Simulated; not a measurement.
## Single-point calculation of CH$_{2}$ClNSi (charge −1)

System: CH$_{2}$ClNSi, charge −1, multiplicity 2.
Method: PBE/def2-TZVP, UKS.

The geometry was optimised with B3LYP/def2-SVP.

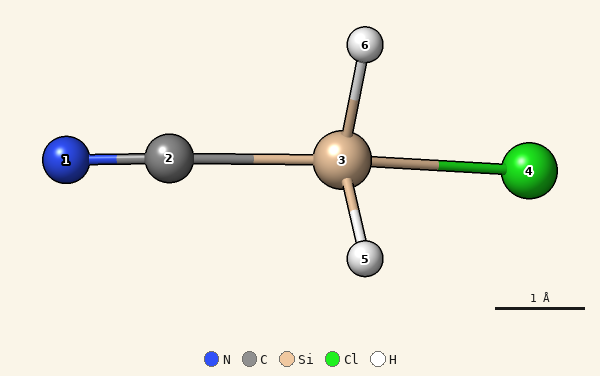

*The structure as given in the input (ball-and-stick view, seen on its broad side; atoms are numbered from 1 in the order of the input).*

## The input
```yaml
crystal:
  periodic: [false, false, false]
  atoms:
    - {symbol: N, position_ang: [1.172470, -2.189451, 1.094256]}
    - {symbol: C, position_ang: [0.754438, -1.190967, 0.645663]}
    - {symbol: Si, position_ang: [-0.281038, 0.230175, -0.206923]}
    - {symbol: Cl, position_ang: [-2.116181, 1.226418, -1.343776]}
    - {symbol: H, position_ang: [0.773669, 0.668217, -1.182604]}
    - {symbol: H, position_ang: [-0.261458, 1.191610, 0.946984]}
basis:
  gaussian: {orbitals: def2-TZVP}
total_charge: -1
magnetization: {spin_polarized: true, initial_magnetization: 1}
hamiltonian: {xc: {name: PBE}}
```

Run on 1 thread of Arm Neoverse V1, 112 GiB of memory available, shared host.

Run as:
```bash
dft run in.yaml --threads 1 --pin off --max-ram 3480MiB --events-out events.jsonl --progress --plain --runs-dir runs
```

## What the program printed
```
Functional definition: PBE
  name "PBE"
  parameter kappa = 0.804
  parameter beta = 0.06672455060314922
  exchange = pbe_x(kappa = kappa, mu = beta*pi^2/3)
  correlation = pbe_c(beta = beta)
931 factors; their error is unknown
mean field evaluation 1: about -22946.7014 eV, gradient 2.8e1 eV
mean field evaluation 2: about -22915.8124 eV, gradient 7.5e1 eV
mean field evaluation 4: about -22950.0807 eV, gradient 1.0e1 eV
mean field evaluation 8: about -22950.5765 eV, gradient 2.4e-1 eV
mean field evaluation 16: about -22950.5663 eV, gradient 4.0e-4 eV
mean field -22950.56632658 eV, -843.4177560491 hartree, gradient 1.7e-5 eV, S^2 0.753351; 0 other end points of the search recorded, 0 dependent functions left out
reference -22950.56636225 eV, -843.4177573600 hartree; 24, 23 occupied and 124, 125 virtual orbitals, 931 factors
Total energy: -22950.56636225 eV, -843.4177573600 hartree
```

## Summary

```tsv
quantity	value
outcome	converged
total energy	−843.417757 hartree
basis functions	148
⟨S²⟩	0.753
SCF solution under orbital rotations	stable
wall time	6.3 s
peak memory	0.18 GiB
```
